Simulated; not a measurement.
## Run report: Ti2AgSb3, single-point calculation

Ti2AgSb3 (6 atoms in the cell), computed with DFT, r2SCAN+rVV10, plane waves, PAW, no spin polarisation.

The structure was built on a prototype by a generator; it need not be a known phase. The geometry comes from this level: r2scan-rvv10. Figures and captions count atoms from 1; the log counts them from 0 in places.

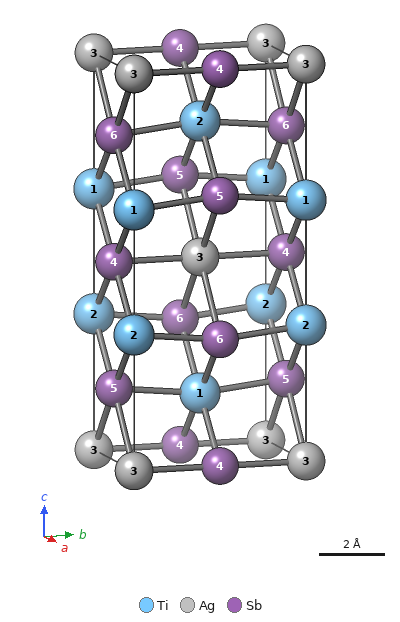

*The structure (ball-and-stick view of the cell 2 times as large as that of the calculation, set on its symmetry axes, seen slightly off an axis; atoms are numbered from 1 in the order of the input). An atom can appear more than once, as a periodic image.*

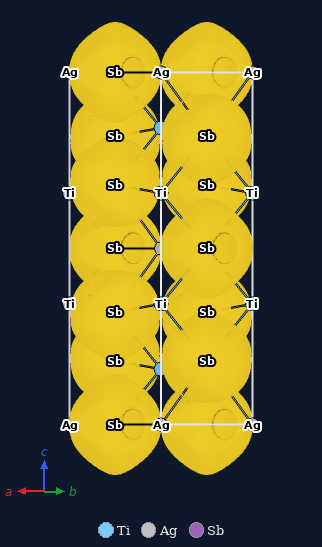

*Isosurface of the ELF at 0.45 (yellow), seen along [110]. Core shells and regions of very low density are left out. Sticks mark near contacts. The outline is the cell set on symmetry axes.*

Along the contacts the grid gives the following. Ti–Sb (2.78 Å): the ELF is about 0.55 at the midpoint. Ag–Sb (2.79 Å): the ELF is about 0.30 at the midpoint. In a PAW calculation such maps are meaningful between the atoms, not at the nuclei.

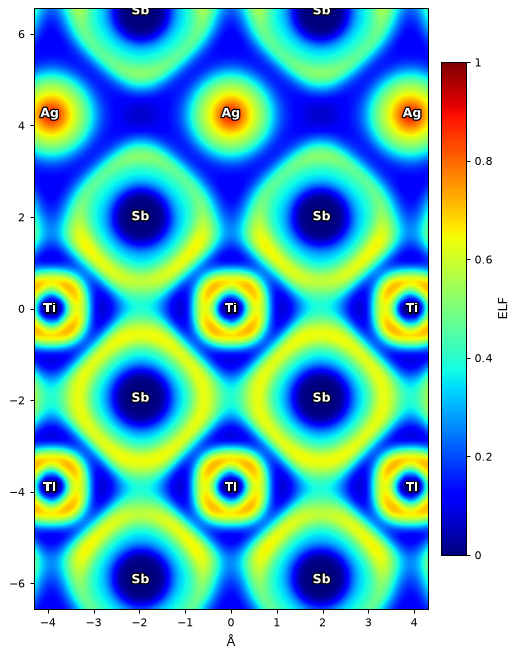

*Electron localisation function on the (010) plane of the conventional cell.*

Atoms in the plane: Ti, Ag and Sb. Ti–Sb (2.78 Å): the ELF is about 0.55 at the midpoint. Ag–Sb (3.00 Å): the ELF is about 0.30 at the midpoint. The strong features right at Ti and Ag lie inside the PAW spheres (semicore, d or f shells) and say nothing about bonding.

The input and output of the run follow.

## Input
```yaml
crystal:
  lattice:
    - [-1.9791295564, 2.7902308707, 6.2127940732]
    - [1.9791295564, -2.7902308707, 6.2127940732]
    - [1.9791295564, 2.7902308707, -6.2127940732]
  atoms:
    - { symbol: Ti, position: [0.6575065879, 0.6575065879, 0.0] }
    - { symbol: Ti, position: [0.3424934121, 0.3424934121, 0.0] }
    - { symbol: Ag, position: [0.0, 0.0, 0.0] }
    - { symbol: Sb, position: [0.5, 0.0, 0.5] }
    - { symbol: Sb, position: [0.1809733023, 0.6809733023, 0.5] }
    - { symbol: Sb, position: [0.8190266977, 0.3190266977, 0.5] }
kpoints:
  mp_grid: { grid: [8, 8, 8] }
  band_path:
    path:
      - [0.0, 0.0, 0.0]
      - [0.5, 0.5, -0.5]
      - [0.2753696538, 0.7246303462, -0.2753696538]
      - [-0.2753696538, 0.2753696538, 0.2753696538]
      - [0.3004250537, -0.3004250537, 0.3004250537]
      - [0.6995749463, 0.3004250537, -0.3004250537]
      - [0.0, 0.5, 0.0]
      - [0.25, 0.25, 0.25]
      - [0.5, 0.0, 0.0]
    npoints: 1
hamiltonian:
  xc: r2scan
  dispersion: rvv10
scf:
  occupations: { method: fermi_dirac, width: 0.03 }
  n_extra_bands: 5
output:
  forces: true
  stress: true
  eigenvalues: true
  write_density: true
  write_potential: true
  elf: true
  volumetric_format: npy
```

Launched with:
```bash
dft run input.yaml --threads 2 --pin off --max-ram 2211MiB --backend cpu --events-out ev --progress --plain --runs-dir out
```

## Output
```
scf.n_extra_bands = 5 over 44 filled bands (N_el = 88.0): the run solves 49 bands
Engine: dft, aarch64-unknown-linux-gnu
Pseudopotentials: kind: paw
Pseudopotential: Ti, paw, valence charge 12, recommended cutoff 500 eV (meta_gga), Ti.paw
Pseudopotential: Ag, paw, valence charge 19, recommended cutoff 500 eV (meta_gga), Ag.paw
Pseudopotential: Sb, paw, valence charge 15, recommended cutoff 500 eV (meta_gga), Sb.paw
Functional definition: r2SCAN+rVV10
  parameter k0 = 0.174
  parameter k1 = 0.065
  parameter a1 = 4.9479
  exchange = r2scan_x(k0 = k0, k1 = k1, a1 = a1)
  correlation = r2scan_c + rvv10(11.95, 0.0093)
Crystal: 6 atoms, lattice volume = 137.234 Å³
Basis set: ecut = 500 eV, 3491 PW (Γ), exchange–correlation on 240×240×240 points (64 copies of the dense FFT grid, shifted against one another)
Bands: 49, of which v1, the nominal top of the filled ones, is band 44 counted from 1 (43 counted from 0)
Symmetry: 8 space group operations
Space group: Immm (ITA 71), of the structure as read, at distance tolerance 5.2e-5 Å
k-points: 95 of 512
Non-local potential: Ti, projectors of the file, l = 0: 3, l = 1: 2, l = 2: 3, l = 3: 1
Non-local potential: Ag, projectors of the file, l = 0: 3, l = 1: 2, l = 2: 2, l = 3: 1
Non-local potential: Sb, projectors of the file, l = 0: 2, l = 1: 2, l = 2: 2, l = 3: 2
PAW form: soft (Blöchl's): semilocal exchange-correlation on the pseudo side does not see the compensation charge
rVV10 density: all electrons in the spheres
PAW frozen core: Ti, regenerated for the run's functional (the file was generated under x = pbe(κ = 0.804, μ = 0.2195149727645171), c = pbe(β = 0.06672455060314922))
PAW frozen core: Ag, regenerated for the run's functional (the file was generated under x = pbe(κ = 0.804, μ = 0.2195149727645171), c = pbe(β = 0.06672455060314922))
PAW frozen core: Sb, regenerated for the run's functional (the file was generated under x = pbe(κ = 0.804, μ = 0.2195149727645171), c = pbe(β = 0.06672455060314922))
PAW one-centre angular grid: Ti, 590 points (default); XC on 160 Gauss nodes
PAW one-centre angular grid: Ag, 590 points (default); XC on 160 Gauss nodes
PAW one-centre angular grid: Sb, 590 points (default); XC on 160 Gauss nodes
Initial density: superposition of atomic densities (neutral atoms: chi_scale 0, normalization atom), corrected by the library's trained network
Initial wavefunctions: pseudopotential atomic-orbital guess
Functional: x = r2scan, c = r2scan + rvv10(b = 11.95, C = 0.0093); τ floored in thin density (d = 2e-4 eV/Å³)
SCF iter   1: F=—  HF=-32102.103305 eV  |F-HF|=—  |Δ(HF+E_count)|=         —  Δρ=2.56e-2  dr2=1.56e0  dr2_τ=5.16e-2  ethr=1.77e-3  ⟨swp⟩=6.3  Hψ=16840  notcnv=0
preconditioner: auto → Kerker (q_TF=auto, 2.534 Å⁻¹)  [metal: Δε(μ)=0.005 eV  Ē_g=5.657 eV  σ=0.030 eV  W_gap=0.04  n_scr=38 (ndim 8)  ℏωp=18.5 eV  f_vac=0.000  D(μ)=1.98/eV (n_scr^D=6)]
SCF iter   2: F=—  HF=-32102.040570 eV  |F-HF|=—  |Δ(HF+E_count)|=   6.27e-2  Δρ=1.13e-2  dr2=1.83e-1  dr2_τ=4.21e-2  ethr=1.77e-3  ⟨swp⟩=3.0  Hψ=7045  notcnv=0
SCF iter   3: F=—  HF=-32102.033889 eV  |F-HF|=—  |Δ(HF+E_count)|=   6.68e-3  Δρ=3.93e-3  dr2=1.90e-2  dr2_τ=8.16e-4  ethr=2.08e-4  ⟨swp⟩=3.0  Hψ=6268  notcnv=0
SCF iter   4: F=—  HF=-32102.039426 eV  |F-HF|=—  |Δ(HF+E_count)|=   5.54e-3  Δρ=1.29e-3  dr2=3.97e-3  dr2_τ=9.60e-5  ethr=2.16e-5  ⟨swp⟩=2.2  Hψ=8770  notcnv=0
SCF iter   5: F=—  HF=-32102.039092 eV  |F-HF|=—  |Δ(HF+E_count)|=   3.34e-4  Δρ=3.06e-4  dr2=2.60e-4  dr2_τ=9.87e-6  ethr=4.51e-6  ⟨swp⟩=2.0  Hψ=5716  notcnv=0
SCF iter   6: F=—  HF=-32102.039128 eV  |F-HF|=—  |Δ(HF+E_count)|=   3.58e-5  Δρ=2.01e-4  dr2=1.08e-4  dr2_τ=2.21e-6  ethr=2.96e-7  ⟨swp⟩=2.0  Hψ=6004  notcnv=0
SCF iter   7: F=—  HF=-32102.039095 eV  |F-HF|=—  |Δ(HF+E_count)|=   3.33e-5  Δρ=7.00e-5  dr2=1.45e-5  dr2_τ=3.24e-7  ethr=1.23e-7  ⟨swp⟩=2.0  Hψ=6121  notcnv=0
SCF iter   8: F=—  HF=-32102.039154 eV  |F-HF|=—  |Δ(HF+E_count)|=   5.92e-5  Δρ=3.58e-5  dr2=3.62e-6  dr2_τ=3.96e-8  ethr=1.65e-8  ⟨swp⟩=2.0  Hψ=5205  notcnv=0
SCF iter   9: F=-32102.039154 eV  HF=-32102.039154 eV  |F-HF|=3.30e-8  |Δ(HF+E_count)|=   1.96e-7  Δρ=4.95e-6  dr2=7.66e-8  dr2_τ=2.10e-9  ethr=1.14e-10  ⟨swp⟩=7.8  Hψ=31737  notcnv=0
SCF 1 converged in 9 iterations: F = -32102.039154 eV  dr2 = 7.66e-8
  greatest PAW one-centre occupation: 1.001 electrons in one spin orbital (limit 2), on the Ag atom at site 2 (counted from 0), in its partial waves of l = 1
NSCF: frozen V_eff on 9 k-points
SCF converged after 9 iterations
Free energy (F): -32102.039154 eV
Harris-Foulkes:  -32102.039154 eV  (|F-HF|=3.30e-8)
Internal energy: -32102.031608 eV  (E = F + TS)
E sigma→0 (E₀):  -32102.035381 eV
Entropy (-TS):   -0.007546 eV (-1.258 meV/atom)
Fermi energy:    12.208580 eV
--- Per-component energies (eV) ---
  E_band       = -1162.132729
  E_kinetic    = 1693.782268
  E_local      = -9019.592306  (includes V_loc(G=0)·N_el)
  E_nonlocal   = 1191.864870
  E_hartree    = 4033.519946
  E_xc         = -737.353995
  E_vxc        = -834.766318  (∫ρ·V_xc dr)
  E_paw        = -19847.522250  (= ΣΔE_a)
  E_vpaw       = -2318.170857  (= ΣTr[D̂ρ^β])
  E_aug_tail   = 0.000149  (compensation charges beyond the density's cutoff)
  E_vtau       = 57.705647  (kinetic-family band-sum trace: ∫τ·v_τ [+ j·A + Jᵃ·Aᵃ] dr)
  E_ewald      = -9417.232176
  E_core_change = 0.501886  (= ΣΔE_core)
  E_smearing   = -0.007546  (= −TS)
  E_closure    = 0.000000  (closes the sum)
  Σ components = -32102.039154   (vs F -32102.039154, Δ=0.00e0)
--- Forces (eV/Å), atoms counted from 1 ---
  atom   1  Ti     0.00000000    -0.00000000    -0.00259894
  atom   2  Ti     0.00000000     0.00000000     0.00259894
  atom   3  Ag     0.00000000     0.00000000     0.00000000
  atom   4  Sb     0.00000000     0.00000000     0.00000000
  atom   5  Sb     0.00000000    -0.00000000     0.00025148
  atom   6  Sb     0.00000000     0.00000000    -0.00025148
  max |Σ_I F_I| component: 1.21e-17 eV/Å
--- Stress (GPa, compression-positive) ---
        0.020419      -0.000000      -0.000000
       -0.000000       0.018349       0.000000
       -0.000000       0.000000       0.016156
  P = ⅓ Tr σ = 0.0183 GPa (0.183 kbar)
--- Band table (eV; the first three rows and the last of 95) ---
  k-point 0: bands = ["-82.5657", "-47.9334", "-47.9321", "-45.2781", "-45.1650", "-45.1634", "-23.2167", "-23.2094", "-23.1262", "-23.1184", "-23.0949", "-23.0770", "-17.4237", "-17.3616", "-17.3598", "-17.3445", "-17.2998", "-17.1264", "-17.1203", "-17.1167", "-17.1157", "-17.1035", "-17.0997", "-17.0857", "-17.0815", "-17.0731", "-17.0640", "0.4266", "2.4152", "3.0002", "6.9155", "7.0184", "7.1902", "7.4072", "7.4963", "7.5748", "8.5146", "8.6369", "8.7759", "9.9312", "10.8216", "11.9834", "12.4172", "12.6719", "12.7320", "12.8402", "12.9198", "12.9253", "13.0367"]
  k-point 1: bands = ["-82.5657", "-47.9332", "-47.9321", "-45.2781", "-45.1652", "-45.1634", "-23.2169", "-23.2108", "-23.1275", "-23.1215", "-23.0938", "-23.0780", "-17.4225", "-17.3621", "-17.3598", "-17.3446", "-17.2980", "-17.1266", "-17.1216", "-17.1142", "-17.1134", "-17.1015", "-17.0983", "-17.0852", "-17.0822", "-17.0724", "-17.0650", "0.6397", "2.4650", "2.9765", "6.8495", "7.0078", "7.2098", "7.2890", "7.4289", "7.7842", "7.9658", "8.7640", "9.5644", "9.7751", "10.3163", "11.5559", "11.9107", "12.3882", "12.5414", "12.7109", "12.8525", "13.0667", "13.1408"]
  k-point 2: bands = ["-82.5657", "-47.9328", "-47.9320", "-45.2781", "-45.1656", "-45.1634", "-23.2173", "-23.2141", "-23.1306", "-23.1290", "-23.0914", "-23.0805", "-17.4197", "-17.3632", "-17.3598", "-17.3451", "-17.2936", "-17.1264", "-17.1238", "-17.1095", "-17.1089", "-17.0962", "-17.0945", "-17.0837", "-17.0823", "-17.0720", "-17.0678", "1.2443", "2.5920", "2.9193", "6.7657", "6.8348", "7.1451", "7.2504", "7.2702", "7.8527", "8.2594", "8.6281", "9.1842", "9.7200", "9.8414", "10.1656", "11.7648", "11.8310", "12.6623", "12.7955", "12.7970", "13.0024", "13.2182"]
  k-point 94: bands = ["-82.5657", "-47.9329", "-47.9326", "-45.2781", "-45.1650", "-45.1634", "-23.2172", "-23.2089", "-23.1229", "-23.1216", "-23.0902", "-23.0817", "-17.4238", "-17.3616", "-17.3599", "-17.3442", "-17.2999", "-17.1261", "-17.1208", "-17.1162", "-17.1159", "-17.1045", "-17.0986", "-17.0861", "-17.0815", "-17.0727", "-17.0640", "1.2241", "1.3020", "2.7755", "7.1153", "7.1974", "7.2194", "7.4082", "7.4692", "7.6601", "8.9528", "9.7067", "9.9686", "10.0961", "10.3431", "10.9662", "11.7260", "11.7517", "11.9148", "12.4262", "12.6909", "12.9030", "13.2336"]
```

## File rho_z.tsv
```
# z_ang	rho[e/angstrom^3]
# format = dft-planar-average/11
# lattice	-1.979129556	2.790230871	6.212794073
# lattice	1.979129556	-2.790230871	6.212794073
# lattice	1.979129556	2.790230871	-6.212794073
# sites	6
# site	22	0.000000000	0.000000000	8.169906065
# site	22	0.000000000	0.000000000	4.255682082
# site	47	0.000000000	0.000000000	0.000000000
# site	51	0.000000000	2.790230871	0.000000000
# site	51	1.979129556	0.000000000	2.248699720
# site	51	-0.000000000	2.790230871	3.964094353
0.000000	1.011012e0
0.118206	1.002974e0
0.236411	9.791605e-1
0.354617	9.404936e-1
0.472822	8.885688e-1
0.591028	8.256867e-1
0.709233	7.548242e-1
0.827439	6.795096e-1
0.945644	6.035867e-1
1.063850	5.308831e-1
1.182055	4.648369e-1
1.300261	4.081668e-1
1.418466	3.626669e-1
1.536672	3.291711e-1
1.654877	3.076843e-1
1.773083	2.976583e-1
1.891288	2.983689e-1
2.009494	3.093203e-1
2.127699	3.305520e-1
2.245905	3.627087e-1
2.364110	4.067993e-1
2.482316	4.636895e-1
2.600521	5.334793e-1
2.718727	6.149375e-1
2.836932	7.051262e-1
2.955138	7.993017e-1
3.073343	8.911508e-1
3.191549	9.733907e-1
3.309754	1.038685e0
3.427960	1.080725e0
3.546165	1.095241e0
3.664371	1.080725e0
3.782576	1.038685e0
3.900782	9.733907e-1
4.018987	8.911508e-1
4.137193	7.993017e-1
4.255398	7.051262e-1
4.373604	6.149375e-1
4.491809	5.334793e-1
4.610015	4.636895e-1
4.728220	4.067993e-1
4.846426	3.627087e-1
4.964631	3.305520e-1
5.082837	3.093203e-1
5.201042	2.983689e-1
5.319248	2.976583e-1
5.437453	3.076843e-1
5.555659	3.291711e-1
5.673864	3.626669e-1
5.792070	4.081668e-1
5.910275	4.648369e-1
6.028481	5.308831e-1
6.146686	6.035867e-1
6.264892	6.795096e-1
6.383097	7.548242e-1
6.501303	8.256867e-1
6.619508	8.885688e-1
6.737714	9.404936e-1
6.855920	9.791605e-1
6.974125	1.002974e0
```

## Summary

- outcome: converged
- space group (tolerance 0.01 Å): Immm (71)
- electrons treated: 88
- free energy: −32102.0392 eV
- Fermi energy: 12.209 eV
- band gap: none (metallic)
- pressure: 0.02 GPa
- largest force (length of the vector): 0.003 eV/Å
- hardware: 2 threads of Arm Neoverse V2, 24 GiB of memory available, shared host
- wall time: 79 s (CPU time 2.6 min)
- peak memory: 1.8 GiB
